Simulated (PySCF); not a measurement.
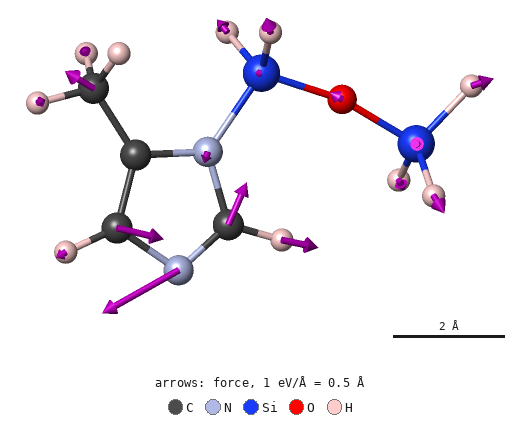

Starting geometry of C$_{4}$H$_{10}$N$_{2}$OSi$_{2}$ with the computed forces as purple arrows. The picture is a ball-and-stick view, seen from a free direction.

The start comes from GFN2-xTB. Its atoms were then displaced at random by about 0.01 Å.

Theory: PBE0-D3(BJ)/def2-SVP geometry optimisation, gas phase (PySCF). 

Question: Is this structure relaxed? If not, where do the atoms go?

Answer: It isn't relaxed: the largest force vector, on an N atom, is 3.29 eV/Å. The final displacements follow the starting forces only in part (cosine between the two patterns 0.39). The energy falls by 0.324 eV in 5 geometry steps. The largest move after the best rigid fit is that of an H atom, 0.15 Å. Largest moves by element: H 0.15 Å, Si 0.06 Å, C 0.06 Å, N 0.06 Å, O 0.02 Å. Near-neighbour distances that change, for instance: C–N 1.260 → 1.303 Å, O–Si 1.618 → 1.656 Å, H–Si 1.453 → 1.490 Å, C–H 1.056 → 1.090 Å. Bond angles that change, for instance: H–Si–H 115.7° → 110.4°, O–Si–H 104.0° → 108.8°, H–Si–H 113.5° → 109.8°.

Run time: the PBE0-D3(BJ)/def2-SVP geometry optimisation behind this (19 atoms in its input) took 2 min (wall time) on one thread of Arm Neoverse V1, with a peak memory of 0.95 GiB. The host was shared with other jobs, which can slow a run.
